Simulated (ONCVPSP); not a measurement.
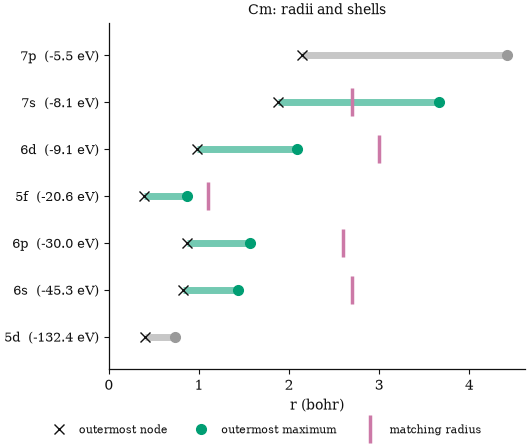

Figure 1. Outer shells of the all-electron reference atom: each bar runs from the outermost node (or the nucleus) to the outermost maximum of u(r); the tick is the radius chosen for the pseudo-wave. Shells without a tick have no pseudo-wave of their own. Levels, nodes and maxima are from ld1.x, non-relativistic.

- Radii against the shells: 6s: 2.70 bohr, outside the maximum; 6p: 2.60 bohr, outside the maximum; 5f: 1.10 bohr, outside the maximum; 6d: 3.00 bohr, outside the maximum; 7s: 2.70 bohr, between node and maximum.

# Pseudopotential generation for Cm

- system: curium (Cm, Z = 96), core [Xe] 4f14 5d10, reference valence 5f7 6s2 6p6 6d1 7s1 (an ion of charge +1), valence charge 18.
- method: ONCV potential, PBE, non-relativistic, made with ONCVPSP 4.0.1

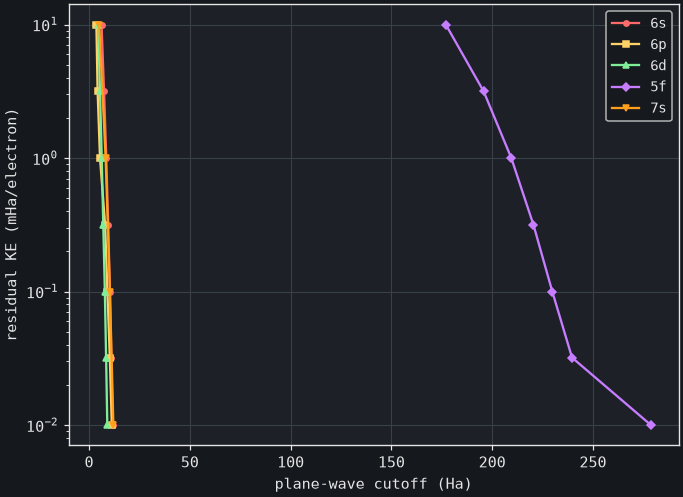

Figure 2. Residual kinetic energy of the pseudo-waves (the first of each channel, and further valence shells) beyond the plane-wave cutoff, as the generator prints it.

- Hardest wave at 1 mHa per electron: 5f, with rc = 1.10 bohr and qcut = 6.7 1/bohr. The optimisation minimises, but can't always remove, the kinetic energy above qcut²/2 = 22.4 Ha, and a larger rc would as a rule soften the wave at some cost in transferability.
- Cutoffs for the occupied states: 209 Ha for 1 mHa and 230 Ha for 0.1 mHa per electron. The first is set by 5f.
- Cutoffs for 1 mHa per electron: 5f: 209 Ha; 6s: 8.6 Ha; 7s: 8.2 Ha; 6d: 6.3 Ha; 6p: 5.4 Ha. The potential isn't sound: its ghost test gives GHOST(-) flagged for s at -549.0 eV, p at -285.1 eV, d at -35.1 eV; GHOST(+) flagged for s at 23.1 eV (flags above 300 eV left out).

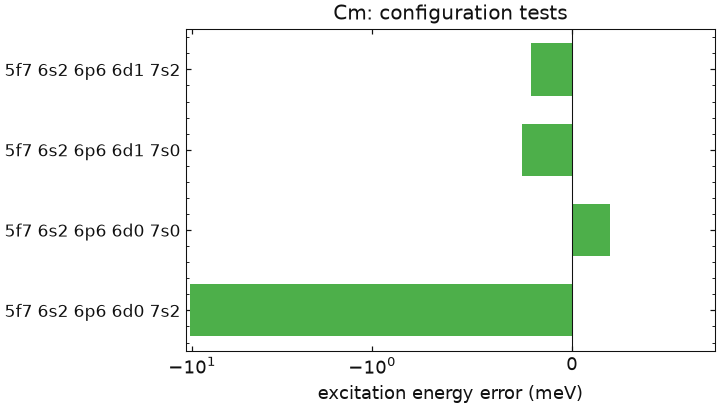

Figure 3. Errors, all-electron minus pseudo, of the energies of valence configurations relative to the unpolarised reference 5f7 6s2 6p6 6d1 7s1.

- Worst configuration: 5f7 6s2 6p6 6d0 7s2 (charge +1): the error is -10 meV on an all-electron energy of +1.29 eV relative to the reference, or 0.8 %.
- Errors in meV: 5f7 6s2 6p6 6d1 7s2: -0.2; 5f7 6s2 6p6 6d1 7s0: -0.3; 5f7 6s2 6p6 6d0 7s0: +0.2; 5f7 6s2 6p6 6d0 7s2: -10.
- Configurations within 10 meV and within 50 meV: 3 and 4 of 4.

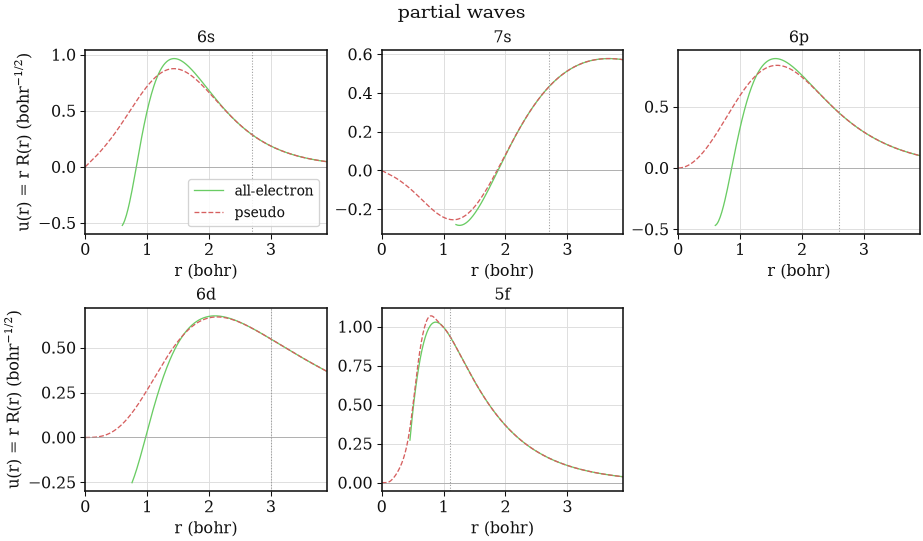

Figure 4. Pseudo-waves (dashed) against the all-electron radial functions (solid). Dotted lines mark the matching radii. The innermost oscillations of some all-electron curves aren't drawn. Pseudo-waves: 6s has no node; 7s has a node at about 1.9 bohr; 6p has no node; 6d has no node; 5f has no node. A node in 7s is expected, since a lower shell of the same l is also in the valence and the two must stay orthogonal.

These pictures come from the run below.

Input file:
```
# ATOM AND REFERENCE CONFIGURATION
# atsym  z   nc   nv     iexc    psfile
  Cm 96.00   13    5        4      upf
#
#   n    l    f
    1    0    2.00
    2    0    2.00
    2    1    6.00
    3    0    2.00
    3    1    6.00
    3    2   10.00
    4    0    2.00
    4    1    6.00
    4    2   10.00
    4    3   14.00
    5    0    2.00
    5    1    6.00
    5    2   10.00
    5    3    7.00
    6    0    2.00
    6    1    6.00
    6    2    1.00
    7    0    1.00
#
# PSEUDOPOTENTIAL AND OPTIMIZATION
# lmax
    3
#
#   l,   rc,      ep,       ncon, nbas, qcut
    0    2.70    0.00    4    8    5.40
    1    2.60    0.00    4    8    4.90
    2    3.00    0.00    4    9    5.60
    3    1.10    0.00    5    8    6.70
#
# LOCAL POTENTIAL
# lloc, lpopt,  rc(5),   dvloc0
    4    5    0.90    2.00
#
# VANDERBILT-KLEINMAN-BYLANDER PROJECTORs
# l, nproj, debl
    0    2    0.30
    1    1    1.70
    2    2    1.80
    3    2    2.60
#
# MODEL CORE CHARGE
# icmod, fcfact, rcfact
    4    0.40    0.00
#
# LOG DERIVATIVE ANALYSIS
# epsh1, epsh2, depsh
   -3.00    5.00    0.02
#
# OUTPUT GRID
# rlmax, drl
    6.00    0.01
#
# TEST CONFIGURATIONS
# ncnf
    4
# nvcnf
#   n    l    f
    5
    5    3    7.00
    6    0    2.00
    6    1    6.00
    6    2    1.00
    7    0    2.00
#
    5
    5    3    7.00
    6    0    2.00
    6    1    6.00
    6    2    1.00
    7    0    0.00
#
    5
    5    3    7.00
    6    0    2.00
    6    1    6.00
    6    2    0.00
    7    0    0.00
#
    5
    5    3    7.00
    6    0    2.00
    6    1    6.00
    6    2    0.00
    7    0    2.00
#
```

The log's header says scalar-relativistic, as this program prints it for non-relativistic runs too.

Command:
```bash
oncvpspnr.x < Cm.dat > Cm.out
```

The program's output (extracts):
```
ONCVPSP  (Optimized Norm-Conservinng Vanderbilt PSeudopotential)
scalar-relativistic version 4.0.1

#   n    l    f        energy (Ha)
    1    0    2.00    -4.0333985E+03
    2    0    2.00    -7.0587451E+02
    2    1    6.00    -6.8395477E+02
    3    0    2.00    -1.8057597E+02
    3    1    6.00    -1.6975405E+02
    3    2   10.00    -1.4953549E+02
    4    0    2.00    -4.6762131E+01
    4    1    6.00    -4.1689488E+01
    4    2   10.00    -3.2211160E+01
    4    3   14.00    -1.9017732E+01
    5    0    2.00    -1.0445456E+01
    5    1    6.00    -8.4257856E+00
    5    2   10.00    -4.8651253E+00
    5    3    7.00    -7.5782266E-01
    6    0    2.00    -1.6653242E+00
    6    1    6.00    -1.1036327E+00
    6    2    1.00    -3.3451410E-01
    7    0    1.00    -2.9952830E-01

Reference configufation results
  iterations    24
  all-electron total energy (Ha)   -2.83966928D+04

Begin loop to  construct optimized pseudo wave functions
and semi-local pseudopoentials for all angular momenta

Calculating optimized projector #   1

 for l=   0

    Fraction of norm inside rc  0.972537
    Optimizing pswf for qcut=   5.40 a_B^-1,  ecut=  14.60 Ha
    Residual kinetic energy error=  4.14D-08 Ha

    Energy error per electron        Cutoff
         Ha          eV             Ha
         0.01000     0.27211        6.20
         0.00100     0.02721        8.56
         0.00010     0.00272       10.37
         0.00001     0.00027       11.78

Calculating optimized projector #   2

 for l=   0

    Fraction of norm inside rc  0.112722
    Optimizing pswf for qcut=   5.40 a_B^-1,  ecut=  14.60 Ha
    Residual kinetic energy error=  1.24D-07 Ha

    Energy error per electron        Cutoff
         Ha          eV             Ha
         0.01000     0.27211        5.04
         0.00100     0.02721        8.23
         0.00010     0.00272       10.36
         0.00001     0.00027       12.06

Calculating optimized projector #   1

 for l=   1

    Fraction of norm inside rc  0.910447
    Optimizing pswf for qcut=   4.89 a_B^-1,  ecut=  11.98 Ha
    Residual kinetic energy error=  3.16D-06 Ha

    Energy error per electron        Cutoff
         Ha          eV             Ha
         0.01000     0.27211        3.65
         0.00100     0.02721        5.44
         0.00010     0.00272        9.10
         0.00001     0.00027       11.29

   Wellstate for l =  2  n =  9
     eigenvalue =   1.4655
     asymptotic potential =   1.9655
     half-point radius =  6.2871

Calculating optimized projector #   1

 for l=   2

    Fraction of norm inside rc  0.689814
    Optimizing pswf for qcut=   5.60 a_B^-1,  ecut=  15.69 Ha
    Residual kinetic energy error=  1.05D-09 Ha

    Energy error per electron        Cutoff
         Ha          eV             Ha
         0.01000     0.27211        4.57
         0.00100     0.02721        6.30
         0.00010     0.00272        7.84
         0.00001     0.00027        9.06

Calculating optimized projector #   2

 for l=   2

    Fraction of norm inside rc  0.152782
    Optimizing pswf for qcut=   5.60 a_B^-1,  ecut=  15.69 Ha
    Residual kinetic energy error=  6.92D-08 Ha

    Energy error per electron        Cutoff
         Ha          eV             Ha
         0.01000     0.27211        5.24
         0.00100     0.02721        6.81
         0.00010     0.00272        8.24
         0.00001     0.00027       10.66

   Wellstate for l =  3  n =  7
     eigenvalue =   1.8422
     asymptotic potential =   2.3422
     half-point radius =  3.6133

Calculating optimized projector #   1

 for l=   3

    Fraction of norm inside rc  0.563410
    Optimizing pswf for qcut=   6.68 a_B^-1,  ecut=  22.34 Ha
    Residual kinetic energy error=  1.44D+00 Ha

    Energy error per electron        Cutoff
         Ha          eV             Ha
         0.01000     0.27211      176.97
         0.00100     0.02721      209.47
         0.00010     0.00272      229.81
         0.00001     0.00027      278.73

Calculating optimized projector #   2

 for l=   3

    Fraction of norm inside rc  0.046858
    Optimizing pswf for qcut=   6.68 a_B^-1,  ecut=  22.34 Ha
    Residual kinetic energy error=  2.74D-01 Ha

    Energy error per electron        Cutoff
         Ha          eV             Ha
         0.01000     0.27211       47.29
         0.00100     0.02721      227.62
         0.00010     0.00272      270.88
         0.00001     0.00027      295.62

Construct Vanderbilt / Kleinmman-Bylander projectors

B matrix Hermiticity error, ll=   0
   1   2    4.0588E-09

  Orthonormal projector coefficients  1.6456E+01  1.5440E+00

B matrix Hermiticity error, ll=   2
   1   2    2.9433E-08

  Orthonormal projector coefficients  8.1452E+00  4.4339E-01

B matrix Hermiticity error, ll=   3
   1   2   -1.3725E-08

  Orthonormal projector coefficients  1.7419E+02 -1.2510E+02

Model core correction analysis
  based on d2Exc/dn_idn_j

d2excae - all-electron derivatives

   -1.706464D-02   -1.156591D-02   -9.198852D-03   -3.848965D-03
   -1.232204D-03
   -1.156573D-02   -2.130576D-02   -1.965800D-02   -1.039186D-02
   -1.914721D-03
   -9.198686D-03   -1.965796D-02   -1.983740D-02   -1.349070D-02
   -3.045462D-03
   -3.848794D-03   -1.039148D-02   -1.349043D-02   -1.918647D-02
   -1.475856D-02
   -1.231730D-03   -1.913158D-03   -3.042116D-03   -1.475662D-02
   -3.323119D-02

d2excps - pseudofunction derivatives with no core correction

   -3.580571D-02   -1.932146D-02   -1.426760D-02   -4.898547D-03
   -2.056156D-03
   -1.932186D-02   -2.083965D-02   -1.936964D-02   -1.054450D-02
   -1.985173D-03
   -1.426774D-02   -1.936956D-02   -1.961265D-02   -1.359453D-02
   -3.126656D-03
   -4.898419D-03   -1.054411D-02   -1.359423D-02   -1.924544D-02
   -1.482834D-02
   -2.055743D-03   -1.983585D-03   -3.123307D-03   -1.482641D-02
   -3.325527D-02

rms 2nd derivative error    4.591390E-03

rmatch, rhocmatch    1.0898    8.7182

Coarse scan for minimum error
  matrix elements: rms 2nd-derivative errors (mHa)
  column index : amplitude prefactor to rhocmatch
  row index : scale prefactor to rmatch

         1.500  2.000  2.500  3.000  3.500  4.000  4.500  5.000  5.500  6.000

  1.0    4.021  3.860  3.701  3.550  3.411  3.286  3.175  3.074  2.984  2.901
  1.1    3.801  3.585  3.380  3.189  3.017  2.861  2.722  2.596  2.482  2.377
  1.2    3.569  3.301  3.053  2.828  2.628  2.449  2.291  2.150  2.023  1.910
  1.3    3.339  3.027  2.748  2.503  2.291  2.109  1.954  1.824  1.716  1.628
  1.4    3.128  2.790  2.502  2.264  2.074  1.927  1.819  1.747  1.705  1.688
  1.5    2.955  2.620  2.360  2.172  2.051  1.986  1.968  1.987  2.032  2.096
  1.6    2.840  2.549  2.363  2.271  2.254  2.293  2.370  2.472  2.589  2.714
  1.7    2.804  2.600  2.526  2.551  2.643  2.775  2.928  3.092  3.259  3.425
  1.8    2.859  2.777  2.830  2.967  3.149  3.351  3.560  3.766  3.966  4.158
  1.9    3.007  3.061  3.233  3.462  3.713  3.966  4.212  4.446  4.667  4.875

Nelder-Mead iteration
 converged in  36 steps
amplitude prefactor, scale prefactor
   50.6491    0.9874

Optimized Teter model core charge

d2excps - pseudofunction derivatives with core correction

   -1.624447D-02   -1.303338D-02   -1.082576D-02   -4.504152D-03
   -1.284262D-03
   -1.303328D-02   -1.853815D-02   -1.800830D-02   -1.040679D-02
   -1.687534D-03
   -1.082565D-02   -1.800821D-02   -1.883853D-02   -1.353222D-02
   -2.945742D-03
   -4.503984D-03   -1.040634D-02   -1.353188D-02   -1.925900D-02
   -1.480195D-02
   -1.283786D-03   -1.685957D-03   -2.942388D-03   -1.480002D-02
   -3.321650D-02

rms 2nd derivative error    1.007462E-03

Pseudoatom total energy  -95.963539

Diagnostic tests using Vanderbilt-Kleinman-Bylander pseudopotentials
  1 or more projectors used as specified by nproj input data

   l    rcore       rmatch      e in        delta e   norm test  slope test

   0   2.7055549   2.7877014  -1.6653242   0.0000000   1.0000002   1.0000002
   0   2.7055549   2.7877014  -0.2995283   0.0000000   1.0000000   1.0000000

   1   2.6101681   2.6894184  -1.1036327   0.0000001   1.0000001   1.0000002

   2   3.0131448   3.1046304  -0.3345141   0.0000000   1.0000000   1.0000000
   2   3.0131448   3.1046304   1.4654859   0.0000001   1.0000000   1.0000000

   3   1.1029587   1.1364469  -0.7578227   0.0000000   1.0000000   1.0000000
   3   1.1029587   1.1364469   1.8421773  -0.0000001   1.0000000   1.0000000

 Testing for bound ghosts
   n   l    E NL Schr. Eq   E Basis Diag.   E Cutoff

       0                      -20.176146     36.24  WARNING - GHOST(-)
   1   0       -1.665324       -1.665312     36.24
   2   0       -0.299528       -0.293174     36.24

       1                      -10.477391     32.89  WARNING - GHOST(-)
   2   1       -1.103633       -1.103620     32.89

       2                       -1.288354     48.83  WARNING - GHOST(-)
   3   2       -0.334514       -0.334347     48.83

   4   3       -0.757823       -0.750456    319.11

 Testing for highly-localized positive-energy ghosts
       l    <radius>/rc     E Basis Diag.   E Cutoff

       0        0.319298        0.849812     36.24  WARNING - GHOST(+)

       3        0.653125       24.997772    319.11  WARNING - GHOST(+)

       3        0.297985       85.035540    319.11  WARNING - GHOST(+)

       3        0.853230      298.030575    319.11  WARNING - GHOST(+)

Test configuration 0

   n   l     f        eae           eps        diff
   1   0  2.0000-4033.39850895
   2   0  2.0000 -705.87450633
   2   1  6.0000 -683.95477269
   3   0  2.0000 -180.57596603
   3   1  6.0000 -169.75405400
   3   2 10.0000 -149.53548818
   4   0  2.0000  -46.76213126
   4   1  6.0000  -41.68948784
   4   2 10.0000  -32.21115969
   4   3 14.0000  -19.01773229
   5   0  2.0000  -10.44545583
   5   1  6.0000   -8.42578558
   5   2 10.0000   -4.86512525
   5   3  7.0000   -0.75782266   -0.75782266    0.00D+00
   6   0  2.0000   -1.66532420   -1.66532416    4.01D-08
   6   1  6.0000   -1.10363268   -1.10363255    1.21D-07
   6   2  1.0000   -0.33451410   -0.33451410    0.00D+00
   7   0  1.0000   -0.29952830   -0.29952830    0.00D+00

    Total energies and differences
      AE_ref= -2.83966928D+04  AE_tst= -2.83966928D+04  dif=  0.00D+00
      PS_ref= -9.59635393D+01  PS_tst= -9.59635393D+01  dif= -1.26D-12
      PSP excitation error=  1.26D-12

Test configuration 1

   n   l     f        eae           eps        diff
   1   0  2.0000-4033.18515793
   2   0  2.0000 -705.66160153
   2   1  6.0000 -683.74183600
   3   0  2.0000 -180.36311663
   3   1  6.0000 -169.54120136
   3   2 10.0000 -149.32264906
   4   0  2.0000  -46.54928590
   4   1  6.0000  -41.47664238
   4   2 10.0000  -31.99831798
   4   3 14.0000  -18.80489404
   5   0  2.0000  -10.23278526
   5   1  6.0000   -8.21313634
   5   2 10.0000   -4.65255299
   5   3  7.0000   -0.54559424   -0.54525592    3.38D-04
   6   0  2.0000   -1.45339097   -1.45328705    1.04D-04
   6   1  6.0000   -0.89217106   -0.89220246   -3.14D-05
   6   2  1.0000   -0.13449222   -0.13458974   -9.75D-05
   7   0  2.0000   -0.13083024   -0.13081869    1.16D-05

    Total energies and differences
      AE_ref= -2.83966928D+04  AE_tst= -2.83969063D+04  dif= -2.14D-01
      PS_ref= -9.59635393D+01  PS_tst= -9.61771066D+01  dif= -2.14D-01
      PSP excitation error= -7.56D-06

Test configuration 2

   n   l     f        eae           eps        diff
   1   0  2.0000-4033.64807946
   2   0  2.0000 -706.12334659
   2   1  6.0000 -684.20367702
   3   0  2.0000 -180.82460519
   3   1  6.0000 -170.00270212
   3   2 10.0000 -149.78413278
   4   0  2.0000  -47.01075490
   4   1  6.0000  -41.93811191
   4   2 10.0000  -32.45977929
   4   3 14.0000  -19.26633675
   5   0  2.0000  -10.69376644
   5   1  6.0000   -8.67406842
   5   2 10.0000   -5.11330485
   5   3  7.0000   -1.00526582   -1.00567423   -4.08D-04
   6   0  2.0000   -1.91177855   -1.91187038   -9.18D-05
   6   1  6.0000   -1.34846060   -1.34837076    8.98D-05
   6   2  1.0000   -0.56297522   -0.56279296    1.82D-04

    Total energies and differences
      AE_ref= -2.83966928D+04  AE_tst= -2.83963010D+04  dif=  3.92D-01
      PS_ref= -9.59635393D+01  PS_tst= -9.55717352D+01  dif=  3.92D-01
      PSP excitation error= -9.19D-06

Test configuration 3

   n   l     f        eae           eps        diff
   1   0  2.0000-4034.03670063
   2   0  2.0000 -706.51290840
   2   1  6.0000 -684.59339942
   3   0  2.0000 -181.21223609
   3   1  6.0000 -170.39040491
   3   2 10.0000 -150.17221582
   4   0  2.0000  -47.39791302
   4   1  6.0000  -42.32527662
   4   2 10.0000  -32.84698815
   4   3 14.0000  -19.65341979
   5   0  2.0000  -11.08001603
   5   1  6.0000   -9.06039390
   5   2 10.0000   -5.49986269
   5   3  7.0000   -1.38917611   -1.38587483    3.30D-03
   6   0  2.0000   -2.28822769   -2.28719287    1.03D-03
   6   1  6.0000   -1.71597366   -1.71561114    3.63D-04

    Total energies and differences
      AE_ref= -2.83966928D+04  AE_tst= -2.83955770D+04  dif=  1.12D+00
      PS_ref= -9.59635393D+01  PS_tst= -9.48477793D+01  dif=  1.12D+00
      PSP excitation error=  6.88D-06

Test configuration 4

   n   l     f        eae           eps        diff
   1   0  2.0000-4033.49229213
   2   0  2.0000 -705.97004347
   2   1  6.0000 -684.05033935
   3   0  2.0000 -180.67032343
   3   1  6.0000 -169.84844961
   3   2 10.0000 -149.63017434
   4   0  2.0000  -46.85626372
   4   1  6.0000  -41.78362409
   4   2 10.0000  -32.30533356
   4   3 14.0000  -19.11181672
   5   0  2.0000  -10.53958786
   5   1  6.0000   -8.52004632
   5   2 10.0000   -4.95980605
   5   3  7.0000   -0.85171816   -0.84859172    3.13D-03
   6   0  2.0000   -1.75544424   -1.75460717    8.37D-04
   6   1  6.0000   -1.18811016   -1.18821095   -1.01D-04
   7   0  2.0000   -0.33629499   -0.33618861    1.06D-04

    Total energies and differences
      AE_ref= -2.83966928D+04  AE_tst= -2.83966454D+04  dif=  4.74D-02
      PS_ref= -9.59635393D+01  PS_tst= -9.59157662D+01  dif=  4.78D-02
      PSP excitation error= -3.79D-04
```

Summary:

- outcome: generated, with a ghost state
- cutoffs needed: 209 Ha and 230 Ha (the cutoffs at which the residual kinetic energy of the hardest occupied pseudo-wave falls to 1 and 0.1 mHa per electron)
- ghost test: GHOST(-) flagged for s at -549.0 eV, p at -285.1 eV, d at -35.1 eV; GHOST(+) flagged for s at 23.1 eV (flags above 300 eV left out)
- largest excitation error: -10 meV (all-electron minus pseudo) for 5f7 6s2 6p6 6d0 7s2, out of 4 test configurations
- rms error of d²Exc/dni dnj: 4.59 mHa without and 1.01 mHa with the model core
- clearest signs, in the scattering phases, of states that the all-electron atom lacks: s near 0.8 Ha
- range over which the phases arctan(r R′/R) at the test radius agree within 0.05 rad (a looser test near the poles than one of phase shifts): s: up to about 0.8 Ha; p: up to about -0.1 Ha; f: over the whole range computed; d: not judged, the stored energies step over a narrow level
- hardware: 1 CPU thread, shared host
- wall time: 16 s

Notes:

The potential has a bound ghost state, so it can't be used as it stands. The scattering phases part by more than π/2 and stay apart in p from about 2.7 Ha: a level there is either far displaced or one that only the pseudo-atom has.
